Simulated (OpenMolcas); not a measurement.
# RI-MP2/ANO-XS-VDZ (DKH2, RICD fitting, electric field 0.005 a.u., field axis z) run of BH2Cl (SMILES BCl)

What is the energy difference between two shapes of BH2Cl at RI-MP2/ANO-XS-VDZ (DKH2, RICD fitting, electric field 0.005 a.u., field axis z)? 

Program for the calculation: OpenMolcas 26.06.

4 further runs of the same task are left out: 4 set aside as unsound or not needed.

**1. The system as given**

BH2Cl has 4 atoms, charge 0, and is taken as a singlet. SMILES: `BCl`. Geometry: relaxed at PBE0-D4/def2-TZVP.

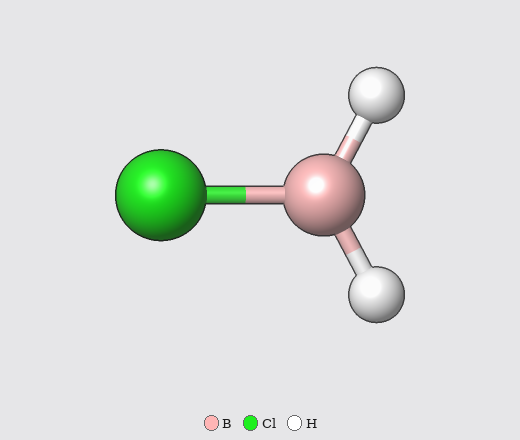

The structure, seen from a chosen angle (boron pink, chlorine green, hydrogen white).

**2. A single-point energy at RI-MP2/ANO-XS-VDZ (DKH2, RICD fitting, electric field 0.005 a.u., field axis z)**

mol.input reads:

```
&GATEWAY
 XBAS
 B.ANO-XS-VDZ
 Cl.ANO-XS-VDZ
 H.ANO-XS-VDZ
 End of Basis
 ZMAT
 B1
 Cl2 1 1.733129
 H3 1 1.190198 2 118.12329
 H4 1 1.1901 3 123.74734 2 -179.99888
 End of ZMAT
 RICD
 aCD

&SEWARD
 Relativistic = R02E00

&FFPT
 Dipole
 Z -0.005

&SCF
 PrOrbitals = 1 1

&MBPT2
 Frozen = 6
```

The run is started by

```sh
$ export MOLCAS_MEM=1860
$ pymolcas mol.input > mol.log
```

Standard output:

```text
--- Start Module: gateway ---
[...]
--- Stop Module: gateway /rc=_RC_ALL_IS_WELL_ ---
[...]
      Basis functions           26
[...]
--- Start Module: scf ---
[...]
       Convergence after  10 Iterations
[...]
::    Total SCF energy                               -486.7215699924
[...]
      Total spin, S                                     0.0000000000
[...]
      Total electronic charge=   24.000000
      Total            charge=   -0.000000
[...]
      Dipole Moment (debye):
      Origin of the operator (angstrom)=    0.0000   -0.0000    1.2392
                   X= -1.8840E-04               Y=  1.3392E-05               Z= -1.1398E+00           Total=  1.1398E+00
      Quadrupole Moment (debye*angstrom):
[...]
--- Stop Module: scf /rc=_RC_ALL_IS_WELL_ ---
--- Start Module: mbpt2 ---
[...]
WARNING!
Default frozen orbitals as non valence orbitals is overwritten by user input.
Default values:   6
[...]
       Reference weight ( Cref**2 )         =        0.96100
::    Total MBPT2 energy                             -486.8163088856
[...]
--- Stop Module: mbpt2 /rc=_RC_ALL_IS_WELL_ ---
[...]
```

Run time: 1.8 s. Hardware: 1 thread of Arm Neoverse V1, shared host; peak memory 0.2 GiB.

**3. The distorted shape**

mol.inp reads:

```
&GATEWAY
 XBAS
 B.ANO-XS-VDZ
 Cl.ANO-XS-VDZ
 H.ANO-XS-VDZ
 End of Basis
 ZMAT
 B1
 Cl2 1 1.753464
 H3 1 1.232559 2 123.42889
 H4 1 1.231213 3 113.30081 2 -155.52933
 End of ZMAT
 RICD
 aCD

&SEWARD
 Relativistic=R02E00

&FFPT
 Dipole
 Z -0.005

&SCF
 PrOrbitals=1 1

&MBPT2
 Frozen=6
```

The run is started by

```sh
$ export MOLCAS_MEM=1860
$ pymolcas mol.inp > mol.log
```

Standard output:

```text
--- Start Module: gateway ---
[...]
--- Stop Module: gateway /rc=_RC_ALL_IS_WELL_ ---
[...]
      Basis functions           26
[...]
--- Start Module: scf ---
[...]
       Convergence after  10 Iterations
[...]
::    Total SCF energy                               -486.7140963505
[...]
      Total spin, S                                     0.0000000000
[...]
      Total electronic charge=   24.000000
      Total            charge=   -0.000000
[...]
      Dipole Moment (debye):
      Origin of the operator (angstrom)=    0.0012   -0.0098    1.2509
                   X= -3.9754E-02               Y=  3.3442E-01               Z= -1.0420E+00           Total=  1.0951E+00
      Quadrupole Moment (debye*angstrom):
[...]
--- Stop Module: scf /rc=_RC_ALL_IS_WELL_ ---
--- Start Module: mbpt2 ---
[...]
WARNING!
Default frozen orbitals as non valence orbitals is overwritten by user input.
Default values:   6
[...]
       Reference weight ( Cref**2 )         =        0.95940
::    Total MBPT2 energy                             -486.8107253412
[...]
--- Stop Module: mbpt2 /rc=_RC_ALL_IS_WELL_ ---
[...]
```

Wall time 1.9 s (1 thread of Arm Neoverse V1, shared host); peak memory 0.2 GiB.

**4. Results**

At RI-MP2/ANO-XS-VDZ (DKH2, RICD fitting, electric field 0.005 a.u., field axis z), 6 core orbitals frozen:

| quantity | value |
| --- | --- |
| first shape: total energy | -486.81631 Eh |
| first shape: dipole moment (mean-field density) | 1.14 D |
| first shape: HOMO–LUMO gap (Hartree–Fock orbitals) | 13.64 eV |
| first shape: correlation energy (6 core orbitals frozen) | -94.7 mEh |
| distorted shape: total energy | -486.81073 Eh |
| distorted shape: dipole moment (mean-field density) | 1.10 D |
| distorted shape: HOMO–LUMO gap (Hartree–Fock orbitals) | 13.31 eV |
| distorted shape: correlation energy (6 core orbitals frozen) | -96.6 mEh |
| energy change with the atoms displaced | 0.152 eV |

What this shows: With the atoms displaced the energy rises by 0.15 eV (14.7 kJ/mol). The first shape isn't relaxed at this level, so the change isn't measured from a minimum.
